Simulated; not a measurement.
# Geometry relaxation, with input and output: Sr$_{8}$BiTi$_{7}$O$_{24}$ (part 1 of 3)

- system: Sr$_{8}$BiTi$_{7}$O$_{24}$ (defect cell, 40 atoms in the cell)
- method: DFT, PBEsol, PAW, plane waves

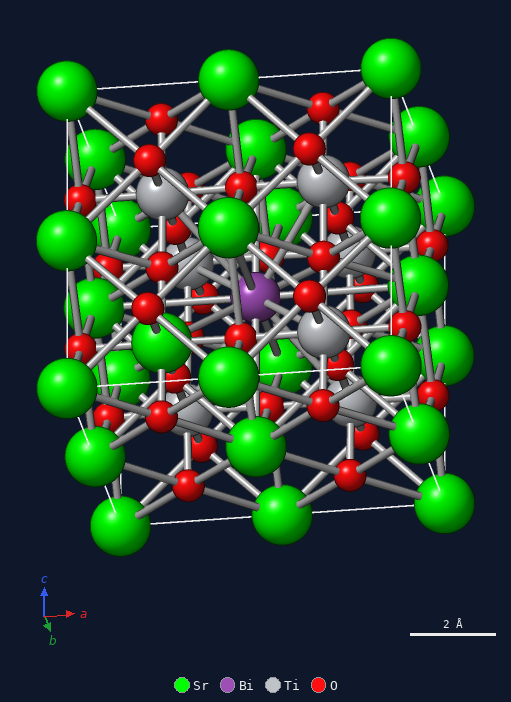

*The structure as given in the input (ball-and-stick view of the cell of the calculation, seen at an oblique angle). An atom can appear more than once, as a periodic image.*

The input:
```yaml
crystal:
  lattice:
    - [7.782821, 0.000000, 0.000000]
    - [0.000000, 7.782821, 0.000000]
    - [0.000000, 0.000000, 7.782821]
  atoms:
    - { symbol: Sr, position: [0.999872, 0.998792, 0.998722] }
    - { symbol: Sr, position: [0.997852, 0.000441, 0.496463] }
    - { symbol: Sr, position: [0.004382, 0.499095, 0.000732] }
    - { symbol: Sr, position: [0.001074, 0.500916, 0.501807] }
    - { symbol: Sr, position: [0.498352, 0.002490, 0.000443] }
    - { symbol: Sr, position: [0.497965, 0.998678, 0.501366] }
    - { symbol: Sr, position: [0.500147, 0.502172, 0.997689] }
    - { symbol: Sr, position: [0.251798, 0.246461, 0.247447], spin: 0.125 }
    - { symbol: Bi, position: [0.499848, 0.497931, 0.498036], spin: 0.125 }
    - { symbol: Ti, position: [0.252829, 0.251890, 0.751231] }
    - { symbol: Ti, position: [0.245900, 0.750322, 0.254762] }
    - { symbol: Ti, position: [0.248893, 0.748276, 0.746843] }
    - { symbol: Ti, position: [0.751004, 0.250371, 0.248208] }
    - { symbol: Ti, position: [0.750277, 0.246745, 0.752834] }
    - { symbol: Ti, position: [0.751451, 0.752479, 0.248156] }
    - { symbol: Ti, position: [0.747690, 0.750198, 0.748113] }
    - { symbol: O, position: [0.249851, 0.250677, 0.000817], spin: 0.125 }
    - { symbol: O, position: [0.251468, 0.249226, 0.501334], spin: 0.125 }
    - { symbol: O, position: [0.250379, 0.750235, 0.000559] }
    - { symbol: O, position: [0.249305, 0.754157, 0.500054] }
    - { symbol: O, position: [0.747681, 0.254525, 0.002339] }
    - { symbol: O, position: [0.749519, 0.251452, 0.500057] }
    - { symbol: O, position: [0.749811, 0.747167, 0.995740] }
    - { symbol: O, position: [0.752327, 0.749044, 0.498830] }
    - { symbol: O, position: [0.000976, 0.251003, 0.247241], spin: 0.125 }
    - { symbol: O, position: [0.999528, 0.248471, 0.746753] }
    - { symbol: O, position: [0.004153, 0.755384, 0.248463] }
    - { symbol: O, position: [0.002074, 0.750863, 0.751258] }
    - { symbol: O, position: [0.494951, 0.250186, 0.245793], spin: 0.125 }
    - { symbol: O, position: [0.497322, 0.246951, 0.752470] }
    - { symbol: O, position: [0.497529, 0.752355, 0.248549] }
    - { symbol: O, position: [0.497768, 0.746430, 0.751998] }
    - { symbol: O, position: [0.249246, 0.999152, 0.248754], spin: 0.125 }
    - { symbol: O, position: [0.253137, 0.008184, 0.750680] }
    - { symbol: O, position: [0.249126, 0.498585, 0.249681], spin: 0.125 }
    - { symbol: O, position: [0.250799, 0.501870, 0.751287] }
    - { symbol: O, position: [0.747842, 0.002027, 0.253418] }
    - { symbol: O, position: [0.746947, 0.001536, 0.748701] }
    - { symbol: O, position: [0.751509, 0.501937, 0.255262] }
    - { symbol: O, position: [0.751758, 0.505528, 0.749698] }
  symmetry: { detect: false }
kpoints:
  mp_grid: { grid: [1, 1, 1], shift: [0.25, 0.25, 0.25] }
hamiltonian:
  xc: pbesol
magnetization:
  spin_polarized: true
scf:
  occupations: { method: fermi_dirac, width: 0.01 }
relax:
  f_tol: 0.03
  max_steps: 80
  escape_saddle: false
  adjacent_minimum: "off"
output:
  forces: true
  eigenvalues: true
  populations: true
```

Launch command:
```bash
dft run in.yaml --threads 4 --pin off --max-ram 42750MiB --runs-dir r --events-out ev --progress --plain --backend cuda --devices 0, --max-vram 37GiB
```

The program's output:
```
Pseudopotentials: kind: paw
Functional definition: PBEsol
  exchange = pbesol_x
  correlation = pbesol_c
Crystal: 40 atoms, lattice volume = 471.423 Å³
Basis set: ecut = 420 eV, 9171 PW (Γ), exchange–correlation on 108×108×108 points (8 copies of the dense FFT grid, shifted against one another)
Bands: 202, of which v1, the nominal top of the filled ones, is band 162 counted from 1 (161 counted from 0)
Symmetry: 1 space group operations
k-points: 1
Non-local potential: Sr, projectors of the file, l = 0: 3, l = 1: 2, l = 2: 2
Non-local potential: Bi, projectors of the file, l = 0: 2, l = 1: 2, l = 2: 2, l = 3: 2
Non-local potential: Ti, projectors of the file, l = 0: 3, l = 1: 2, l = 2: 3, l = 3: 1
Non-local potential: O, projectors of the file, l = 0: 2, l = 1: 2, l = 2: 1
PAW form: soft (Blöchl's): semilocal exchange-correlation on the pseudo side does not see the compensation charge
PAW frozen core: Sr, regenerated for the run's functional, and the local potential with it (the file was generated under x = pbe(κ = 0.804, μ = 0.2195149727645171), c = pbe(β = 0.06672455060314922))
PAW frozen core: Bi, regenerated for the run's functional, and the local potential with it (the file was generated under x = pbe(κ = 0.804, μ = 0.2195149727645171), c = pbe(β = 0.06672455060314922))
PAW frozen core: Ti, regenerated for the run's functional, and the local potential with it (the file was generated under x = pbe(κ = 0.804, μ = 0.2195149727645171), c = pbe(β = 0.06672455060314922))
PAW frozen core: O, regenerated for the run's functional, and the local potential with it (the file was generated under x = pbe(κ = 0.804, μ = 0.2195149727645171), c = pbe(β = 0.06672455060314922))
PAW one-centre angular grid: Sr, 110 points (default); XC on 64 Gauss nodes
PAW one-centre angular grid: Bi, 590 points (default); XC on 64 Gauss nodes
PAW one-centre angular grid: Ti, 590 points (default); XC on 64 Gauss nodes
PAW one-centre angular grid: O, 110 points (default); XC on 64 Gauss nodes
Initial density: superposition of atomic densities (chi_scale 0.1, normalization cell, long waves kept (reshape's long-wave potential 0.14 eV rms))
Starting moments: Σ|m| = 1 μB on 8 of 40 sites
Initial wavefunctions: pseudopotential atomic-orbital guess
Functional: x = pbesol(κ = 0.804, μ = 0.12345679012345678), c = pbesol(β = 0.046)
SCF iter   1: F=—  HF=-71000.798322 eV  |F-HF|=—  |Δ(HF+E_count)|=         —  Δρ=3.04e-2 (↑3.04e-2 ↓2.98e-2)  dr2=3.01e1  dr2_m=8.14e-2  M=1.000 μB ∫|m|=1.039 μB  β_m=0.30  ethr=3.10e-3  ⟨swp⟩=7.5  Hψ=1964  notcnv=0  defer=30
Mixer restart at iter 1: flushing history
preconditioner: auto → Resta (q_TF=auto, 2.562 Å⁻¹)  ε∞=5.3  [insulator: Δε(μ)=0.100 eV  Ē_g=13.131 eV  σ=0.010 eV  W_gap=0.99  n_scr=146 (ndim 8)  ℏωp=27.1 eV  f_vac=0.000  D(μ)=1.43/eV (n_scr^D=0)  ε∞_Penn≈5.3]
spin=Collinear: Resta preconditioning applied to the charge; magnetization (m = ρ↑ − ρ↓) channel mixes plain (no charge-response kernel on spin).
SCF iter   2: F=—  HF=-71002.152785 eV  |F-HF|=—  |Δ(HF+E_count)|=    1.35e0  Δρ=2.06e-2 (↑2.06e-2 ↓1.98e-2)  dr2=1.54e1  dr2_m=4.58e-2  M=1.000 μB ∫|m|=1.042 μB  β_m=0.61  ethr=3.10e-3  ⟨swp⟩=2.0  Hψ=616  notcnv=0  defer=68
SCF iter   3: F=—  HF=-71007.636549 eV  |F-HF|=—  |Δ(HF+E_count)|=    5.48e0  Δρ=1.14e-2 (↑1.12e-2 ↓1.14e-2)  dr2=3.01e0  dr2_m=8.06e-3  M=1.000 μB ∫|m|=1.054 μB  β_m=0.56  ethr=3.10e-3  ⟨swp⟩=3.0  Hψ=744  notcnv=0  defer=68
SCF iter   4: F=—  HF=-71006.879994 eV  |F-HF|=—  |Δ(HF+E_count)|=   7.57e-1  Δρ=4.37e-3 (↑4.19e-3 ↓4.37e-3)  dr2=3.22e-1  dr2_m=3.47e-3  M=1.000 μB ∫|m|=1.061 μB  β_m=0.65  ethr=9.32e-4  ⟨swp⟩=3.0  Hψ=626  notcnv=0  defer=68
SCF iter   5: F=—  HF=-71006.934662 eV  |F-HF|=—  |Δ(HF+E_count)|=   5.47e-2  Δρ=2.11e-3 (↑2.05e-3 ↓2.11e-3)  dr2=8.55e-2  dr2_m=3.99e-4  M=1.000 μB ∫|m|=1.061 μB  β_m=0.65  ethr=9.97e-5  ⟨swp⟩=4.0  Hψ=711  notcnv=0  defer=68
SCF iter   6: F=—  HF=-71006.959103 eV  |F-HF|=—  |Δ(HF+E_count)|=         —  Δρ=9.38e-4 (↑9.27e-4 ↓9.38e-4)  dr2=1.52e-2  dr2_m=5.88e-5  M=1.000 μB ∫|m|=1.062 μB  β_m=0.65  ethr=2.65e-5  ⟨swp⟩=4.0  Hψ=740  notcnv=0  defer=68
Mixer restart at iter 6: flushing history
SCF iter   7: F=—  HF=-71006.963925 eV  |F-HF|=—  |Δ(HF+E_count)|=   4.82e-3  Δρ=7.51e-4 (↑7.11e-4 ↓7.51e-4)  dr2=1.10e-2  dr2_m=1.11e-4  M=1.000 μB ∫|m|=1.062 μB  β_m=0.54  ethr=4.69e-6  ⟨swp⟩=4.0  Hψ=758  notcnv=0  defer=68
SCF iter   8: F=—  HF=-71006.962444 eV  |F-HF|=—  |Δ(HF+E_count)|=   1.48e-3  Δρ=2.38e-4 (↑2.29e-4 ↓2.38e-4)  dr2=1.02e-3  dr2_m=1.39e-5  M=1.000 μB ∫|m|=1.062 μB  β_m=0.76  ethr=3.41e-6  ⟨swp⟩=3.0  Hψ=563  notcnv=0  defer=68
SCF iter   9: F=—  HF=-71006.962757 eV  |F-HF|=—  |Δ(HF+E_count)|=   3.13e-4  Δρ=1.21e-4 (↑1.13e-4 ↓1.21e-4)  dr2=2.81e-4  dr2_m=1.77e-6  M=1.000 μB ∫|m|=1.062 μB  β_m=0.62  ethr=3.16e-7  ⟨swp⟩=2.0  Hψ=684  notcnv=0  defer=68
SCF iter  10: F=—  HF=-71006.962710 eV  |F-HF|=—  |Δ(HF+E_count)|=   4.68e-5  Δρ=3.41e-5 (↑2.87e-5 ↓3.41e-5)  dr2=1.42e-5  dr2_m=6.92e-7  M=1.000 μB ∫|m|=1.062 μB  β_m=0.76  ethr=8.69e-8  ⟨swp⟩=2.0  Hψ=558  notcnv=0  defer=68
SCF iter  11: F=—  HF=-71006.962726 eV  |F-HF|=—  |Δ(HF+E_count)|=   1.54e-5  Δρ=1.67e-5 (↑1.43e-5 ↓1.67e-5)  dr2=4.64e-6  dr2_m=1.52e-7  M=1.000 μB ∫|m|=1.062 μB  β_m=0.76  ethr=4.39e-9  ⟨swp⟩=2.0  Hψ=645  notcnv=0  defer=68
SCF iter  12: F=—  HF=-71006.962726 eV  |F-HF|=—  |Δ(HF+E_count)|=   4.11e-7  Δρ=6.65e-5 (↑8.01e-6 ↓6.65e-5)  dr2=2.68e-5  dr2_m=4.52e-6  M=1.000 μB ∫|m|=1.062 μB  β_m=0.72  ethr=1.44e-9  ⟨swp⟩=2.0  Hψ=624  notcnv=0  defer=68
SCF iter  13: F=—  HF=-71006.962725 eV  |F-HF|=—  |Δ(HF+E_count)|=   6.46e-7  Δρ=2.11e-5 (↑3.34e-6 ↓2.11e-5)  dr2=2.62e-6  dr2_m=4.58e-7  M=1.000 μB ∫|m|=1.062 μB  β_m=0.69  ethr=1.44e-9  ⟨swp⟩=15.0  Hψ=2149  notcnv=0
SCF iter  14: F=—  HF=-71006.962725 eV  |F-HF|=—  |Δ(HF+E_count)|=   5.06e-8  Δρ=1.41e-5 (↑1.76e-6 ↓1.41e-5)  dr2=1.27e-6  dr2_m=1.84e-7  M=1.000 μB ∫|m|=1.062 μB  β_m=0.69  ethr=8.10e-10  ⟨swp⟩=2.0  Hψ=705  notcnv=0
SCF iter  15: F=-71006.962725 eV  HF=-71006.962725 eV  |F-HF|=3.79e-8  |Δ(HF+E_count)|=   3.20e-8  Δρ=2.57e-6 (↑5.51e-7 ↓2.57e-6)  dr2=4.57e-8  dr2_m=6.74e-9  M=1.000 μB ∫|m|=1.062 μB  ethr=3.93e-10  ⟨swp⟩=2.0  Hψ=493  notcnv=0
SCF 1 converged in 15 iterations: F = -71006.962725 eV  dr2 = 4.57e-8
  greatest PAW one-centre occupation: 0.999 electrons in one spin orbital (limit 2), on the Ti atom at site 9 (counted from 0), in its partial waves of l = 0
relax step   1: F+E_penalty+E_count = -71006.96272518 eV  Δ(F+E_penalty+E_count) = +0.000e0 eV  max|allowed force component| = 8.782e0 eV/Å  Δτ_max = 0.0000 Å  (15 SCF iters, dr2 threshold 2.25e-5 eV, accepted)
Initial density: handed on by an earlier stage of this run
Starting moments: Σ|m| = 1 μB on 8 of 40 sites; this step starts from the density that it was given
Initial wavefunctions: those handed on with the density
iter 1 solved again at ethr=6.12e-4 eV; its pass at ethr=3.10e-3 eV (dr2=1.98e0 eV) is discarded
SCF iter   1: F=—  HF=-71011.028313 eV  |F-HF|=—  |Δ(HF+E_count)|=         —  Δρ=1.19e-2 (↑7.53e-3 ↓1.19e-2)  dr2=2.01e0  dr2_m=1.09e-1  M=0.425 μB ∫|m|=0.534 μB  β_m=0.30  ethr=6.12e-4  ⟨swp⟩=1.0  Hψ=1526  notcnv=0  defer=64
preconditioner: auto → Resta (q_TF=auto, 2.562 Å⁻¹)  ε∞=5.3  [insulator: Δε(μ)=2.669 eV  Ē_g=13.033 eV  σ=0.010 eV  W_gap=0.62  n_scr=146 (ndim 8)  ℏωp=27.1 eV  f_vac=0.001  D(μ)=70.20/eV (n_scr^D=1140)  ε∞_Penn≈5.3]
spin=Collinear: Resta preconditioning applied to the charge; magnetization (m = ρ↑ − ρ↓) channel mixes plain (no charge-response kernel on spin).
SCF iter   2: F=—  HF=-71011.114752 eV  |F-HF|=—  |Δ(HF+E_count)|=   8.64e-2  Δρ=5.87e-3 (↑4.87e-3 ↓5.87e-3)  dr2=3.41e-1  dr2_m=3.49e-2  M=0.986 μB ∫|m|=1.037 μB  β_m=0.33  ethr=6.12e-4  ⟨swp⟩=2.0  Hψ=416  notcnv=0  defer=68
preconditioner: auto → Kerker (q_TF=auto, 2.562 Å⁻¹)  [metal: Δε(μ)=0.005 eV  Ē_g=13.045 eV  σ=0.010 eV  W_gap=0.13  n_scr=146 (ndim 8)  ℏωp=27.1 eV  f_vac=0.000  D(μ)=51.64/eV (n_scr^D=738)]
spin=Collinear: Kerker preconditioning applied to the charge; magnetization (m = ρ↑ − ρ↓) channel mixes plain (no charge-response kernel on spin).
Mixer restart at iter 15: flushing history
relax step   2: F+E_penalty+E_count = -71011.07903616 eV  Δ(F+E_penalty+E_count) = -4.116e0 eV  max|allowed force component| = 1.845e0 eV/Å  Δτ_max = 0.1956 Å  (19 SCF iters, dr2 threshold 1.00e-4 eV, accepted)
preconditioner: auto → Resta (q_TF=auto, 2.562 Å⁻¹)  ε∞=5.3  [insulator: Δε(μ)=0.029 eV  Ē_g=13.022 eV  σ=0.010 eV  W_gap=0.62  n_scr=146 (ndim 8)  ℏωp=27.1 eV  f_vac=0.000  D(μ)=30.64/eV (n_scr^D=340)  ε∞_Penn≈5.3]
spin=Collinear: Resta preconditioning applied to the charge; magnetization (m = ρ↑ − ρ↓) channel mixes plain (no charge-response kernel on spin).
preconditioner: auto → Kerker (q_TF=auto, 2.562 Å⁻¹)  [metal: Δε(μ)=0.019 eV  Ē_g=13.066 eV  σ=0.010 eV  W_gap=0.44  n_scr=146 (ndim 8)  ℏωp=27.1 eV  f_vac=0.000  D(μ)=40.15/eV (n_scr^D=460)]
spin=Collinear: Kerker preconditioning applied to the charge; magnetization (m = ρ↑ − ρ↓) channel mixes plain (no charge-response kernel on spin).
relax step   3: F+E_penalty+E_count = -71011.72672204 eV  Δ(F+E_penalty+E_count) = -6.477e-1 eV  max|allowed force component| = 1.439e0 eV/Å  Δτ_max = 0.1866 Å  (13 SCF iters, dr2 threshold 1.00e-4 eV, accepted)
preconditioner: auto → Resta (q_TF=auto, 2.562 Å⁻¹)  ε∞=5.3  [insulator: Δε(μ)=0.043 eV  Ē_g=13.102 eV  σ=0.010 eV  W_gap=0.79  n_scr=146 (ndim 8)  ℏωp=27.1 eV  f_vac=0.000  D(μ)=18.93/eV (n_scr^D=170)  ε∞_Penn≈5.3]
spin=Collinear: Resta preconditioning applied to the charge; magnetization (m = ρ↑ − ρ↓) channel mixes plain (no charge-response kernel on spin).
Mixer restart at iter 5: flushing history
relax step   4: F+E_penalty+E_count = -71012.63462193 eV  Δ(F+E_penalty+E_count) = -9.079e-1 eV  max|allowed force component| = 8.582e-1 eV/Å  Δτ_max = 0.2000 Å  (12 SCF iters, dr2 threshold 1.00e-4 eV, accepted)
preconditioner: auto → Resta (q_TF=auto, 2.562 Å⁻¹)  ε∞=5.3  [insulator: Δε(μ)=0.046 eV  Ē_g=13.093 eV  σ=0.010 eV  W_gap=0.82  n_scr=146 (ndim 8)  ℏωp=27.1 eV  f_vac=0.000  D(μ)=16.78/eV (n_scr^D=122)  ε∞_Penn≈5.3]
spin=Collinear: Resta preconditioning applied to the charge; magnetization (m = ρ↑ − ρ↓) channel mixes plain (no charge-response kernel on spin).
Mixer restart at iter 3: flushing history
```

Timing: the PBEsol relaxation behind this (40 atoms in its input) needed 30 s on one NVIDIA H100 GPU, with 4 threads of AMD EPYC 7R13. The host was shared, so the time is rough. The program was a development build.
